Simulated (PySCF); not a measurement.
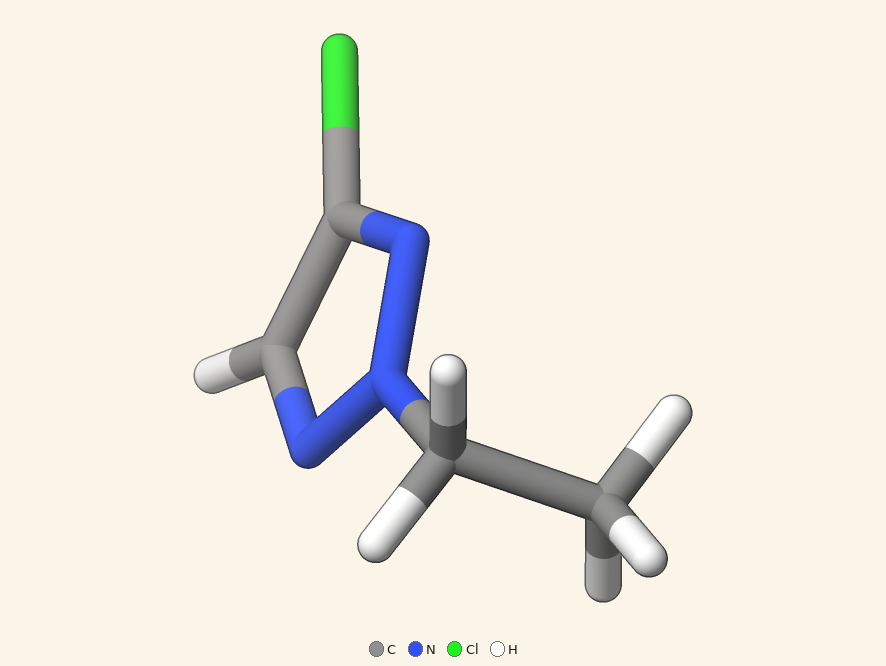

The picture shows a molecular structure as a stick model. Every bond is drawn as one stick, whatever its order.

The computed structure is the end point of a GFN2-xTB optimisation. No frequency run is at hand to confirm it as a minimum.

**Count the atoms of each element.**

C₄H₆ClN₃, 14 atoms: 4 carbon, 6 hydrogen, 1 chlorine and 3 nitrogen.

**Does it have rings?**

Independent rings (smallest set): 1 of 5 members, 1 of them aromatic.

**Give the symmetry (Schoenflies symbol).**

C1.

The parts below concern this one geometry. Atoms keep their numbers from picture to picture.

## Quadrupole coupling

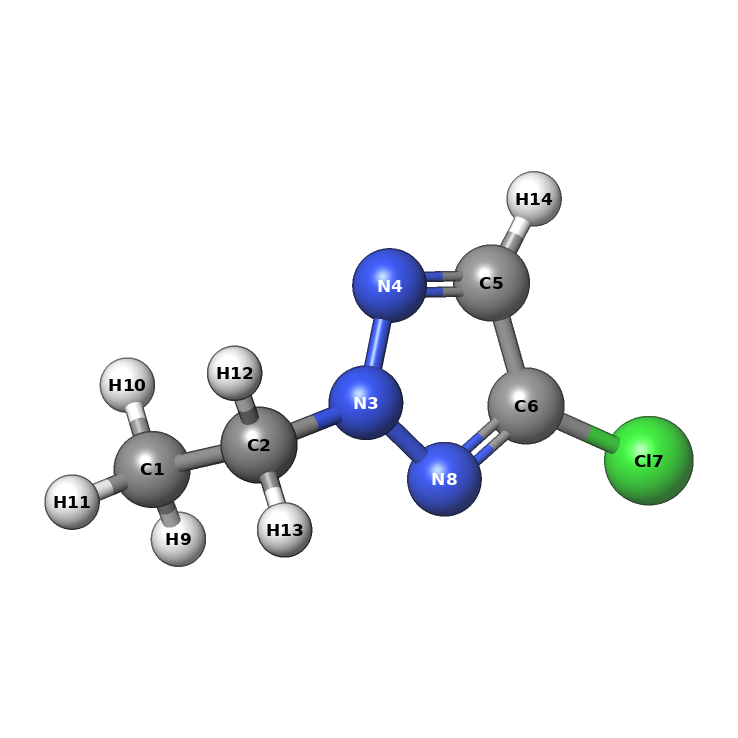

No frequency run is at hand to confirm it as a minimum. Electric field gradients from the ground-state density, B3LYP/pcJ-1 (PySCF 2.14.0), non-relativistic apart from any core potentials.

Give the largest field-gradient component, the quadrupole coupling constant and the asymmetry for 14N at N3 (Q = 20.44 mb), 14N at N4 (Q = 20.44 mb), 35Cl at Cl7 (Q = −81.7 mb), 14N at N8 (Q = 20.44 mb), 2H at H9 (Q = 2.86 mb), 2H at H10 (Q = 2.86 mb).

```csv
atom,V_zz (a.u.),e²qQ/h (MHz),η
N3,−0.739,−3.55,0.55
N4,−1.077,−5.17,0.35
Cl7,4.050,−77.7,0.06
N8,−1.005,−4.83,0.51
H9,0.300,0.202,0.03
H10,0.301,0.202,0.03
```

## Spin–spin coupling

No frequency run is at hand to confirm it as a minimum. Properties computed with B3LYP/pcJ-1 indirect spin-spin coupling, non-relativistic, gas phase (PySCF 2.14.0). Isotopes: 13C, 1H, 15N.

Give the spin–spin coupling constants of these pairs, with the number of bonds between them: C2/N3, N3/H12, N3/H11, N3/H9, N4/H12.

```json
{"pair": "C2, N3", "bonds apart": "1", "J (Hz)": "−18.7"}
{"pair": "N3, H12", "bonds apart": "2", "J (Hz)": "1.1"}
{"pair": "N3, H11", "bonds apart": "3", "J (Hz)": "−7.4"}
{"pair": "N3, H9", "bonds apart": "3", "J (Hz)": "−1.4"}
{"pair": "N4, H12", "bonds apart": "3", "J (Hz)": "−1.7"}
```

## Dipole moment

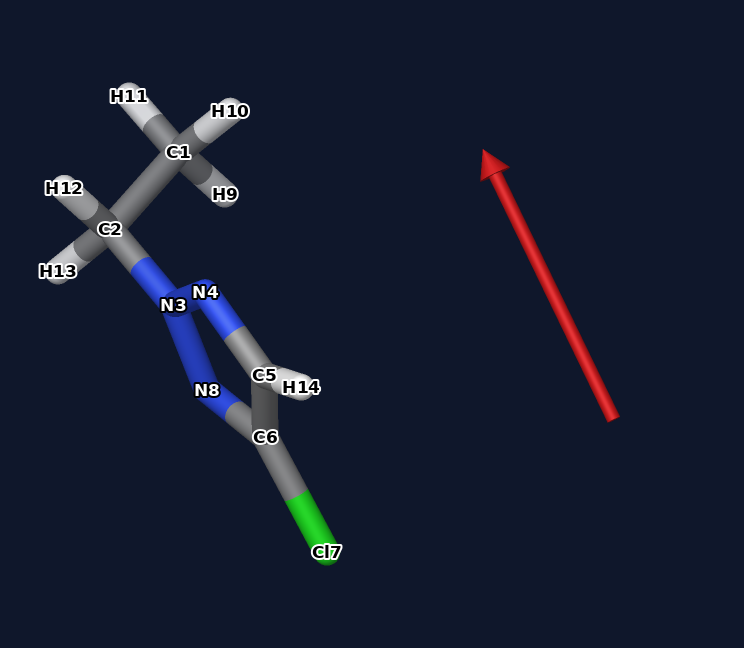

The arrow beside the molecule shows the direction of the dipole moment, from the negative to the positive end (its length means nothing). No frequency run is at hand to confirm it as a minimum. Properties computed with B3LYP/pcJ-1, gas phase (PySCF 2.14.0).

**Estimate the dipole moment.**

1.93 D; it points from the side of Cl7 to the side of H11 (the outermost atoms at the two ends).

Time and hardware: the B3LYP/pcJ-1 indirect spin-spin coupling run behind this (14 atoms in its input) took 97 s on one thread of Arm Neoverse V2, with a peak memory of 1.2 GiB. The host was shared, so the time is rough.
